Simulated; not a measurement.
C3H5Cl2 (SMILES C[C@H](Cl)[CH]Cl) (doublet)

```xyz
10

C    -0.1721    1.5929   -0.9636
C     1.1726    0.8902   -0.8850
C     2.2933    1.7203   -1.3399
Cl    1.4682    0.3951    0.9052
Cl    3.7784    0.9944   -1.7937
H    -0.9640    0.9529   -0.5510
H    -0.1537    2.5319   -0.3902
H    -0.4124    1.8253   -2.0136
H     1.1656   -0.0751   -1.4076
H     2.3379    2.7915   -1.1298
```

Geometry: B3LYP-D3(BJ)/def2-SVP.

All numbers below come from an electronic-structure code, isolated molecule in a Gaussian basis; Kohn-Sham density functional theory, functional PBE0.

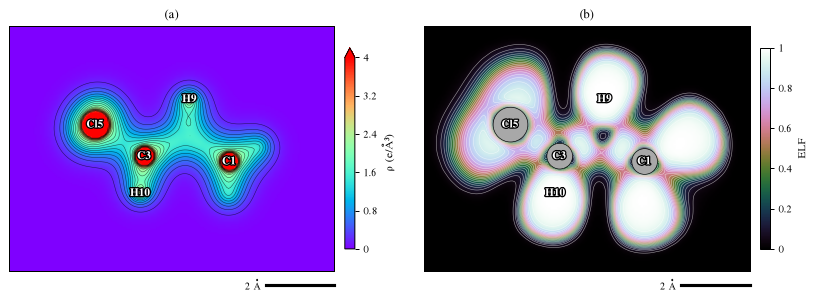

Figure 1. (a) electron density; (b) ELF on the plane of atoms Cl5, C3 and H10. Grey discs cover the atomic cores in the ELF map.

**Interpret the plot.**

- Atoms in the plane: C, Cl and H.
- C–Cl (1.71 Å): ρ at the midpoint is about 1.5 e/Å³; the ELF peaks at about 0.90 between the atoms, as expected for a covalent bond.
- C–H (1.09 Å): the density is about 2.1 e/Å³ at the midpoint; the ELF climbs to about 1 towards the hydrogen, as it does in any bond to H: a covalent bond by its length.
- The ELF also peaks beside Cl5, away from the bonds: non-bonding electrons, paired or unpaired.

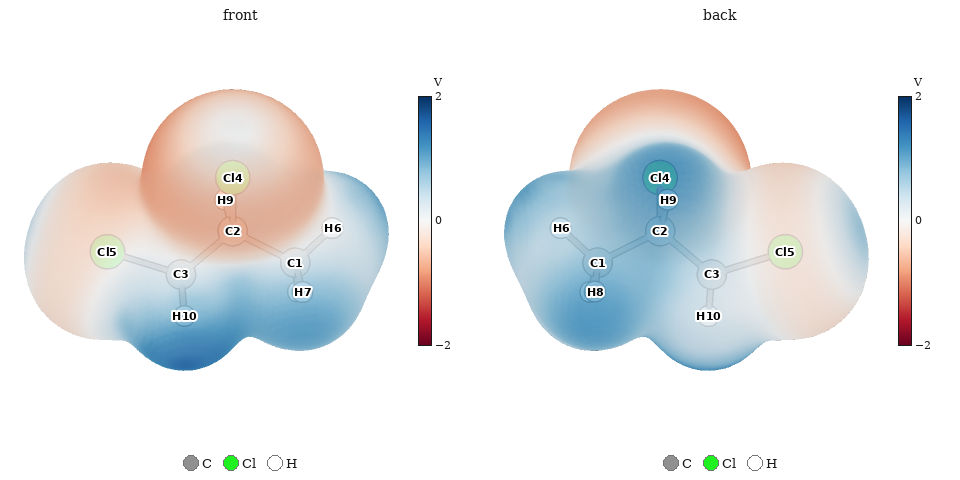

Figure 2. The molecular electrostatic potential painted on the density surface at 0.002 e/bohr³, seen across its widest extent and from behind; red is negative and blue positive.

**Which sites attract a positive test charge, and which a negative one?**

A positive charge is drawn to the negative regions and a negative charge to the positive ones. The most negative region (about −0.8 V) lies over Cl4, the most positive (about +1.5 V) over H10. Cl5 shows a σ-hole: about +0.7 V at the tip opposite its bond, against about −0.3 V on its flanks.

**What dipole moment does the calculation give?**

Its dipole moment is 2.40 D.

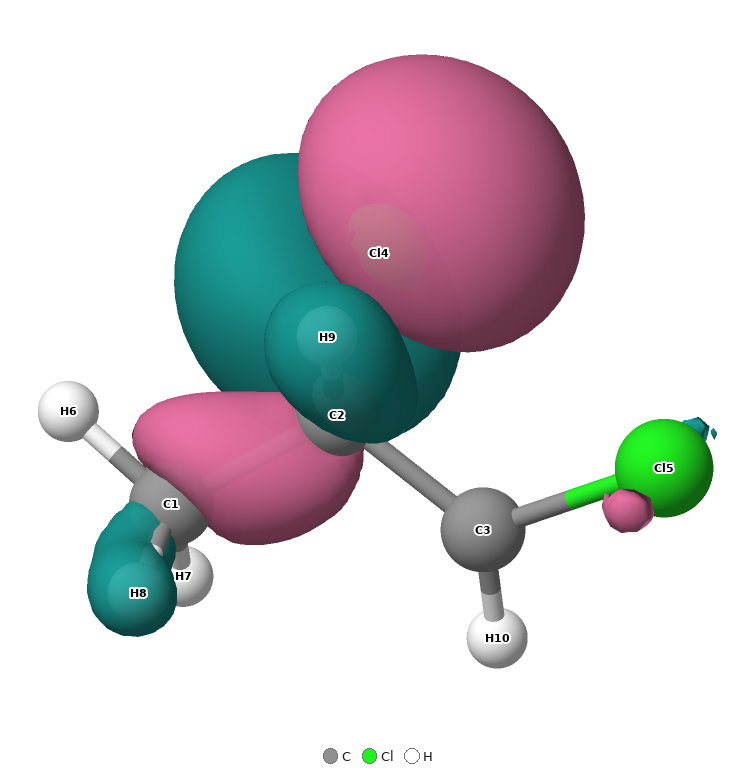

Figure 3. One frontier orbital at ±0.1 Å⁻³ᐟ² (teal and pink are the two phases), seen at an oblique angle.

**Which orbital is it: HOMO (β) or LUMO (β)?**

The HOMO (β), at −8.49 eV. By Hirshfeld shares it lies mainly on Cl4 (85 %); largely a lone pair of Cl4.

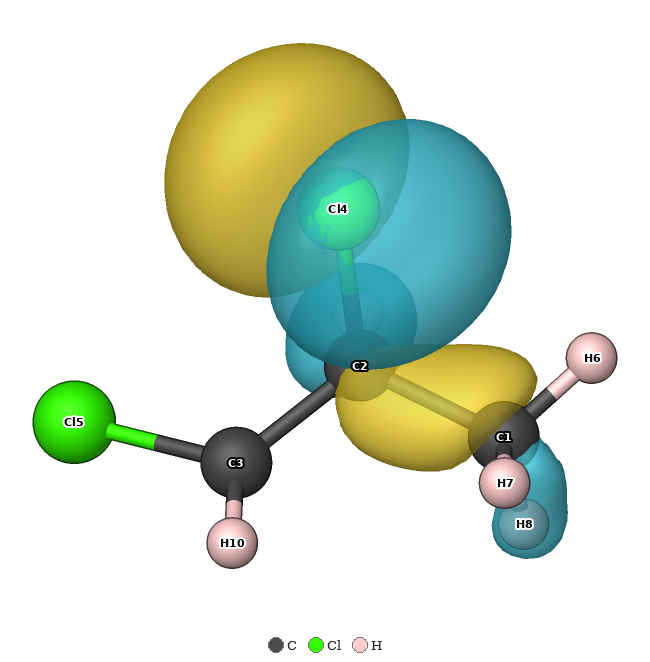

Figure 4. The HOMO−1 (α) at ±0.1 Å⁻³ᐟ² (yellow and cyan are the two phases), seen across its widest extent.

**What is the character of this orbital?**

It lies mainly on Cl4 (85 %); largely a lone pair of Cl4. Its energy is −8.55 eV.

The run behind this (10 atoms in its input) took 32 s on 2 threads of Intel Xeon at 2.5 GHz (Skylake/Cascade Lake). The command was `dft run input.yaml --threads 2 --pin off --max-ram 4350MiB --events-out events.jsonl --progress --plain --runs-dir runs`. The host was shared, so the time is rough. The program was a development build.
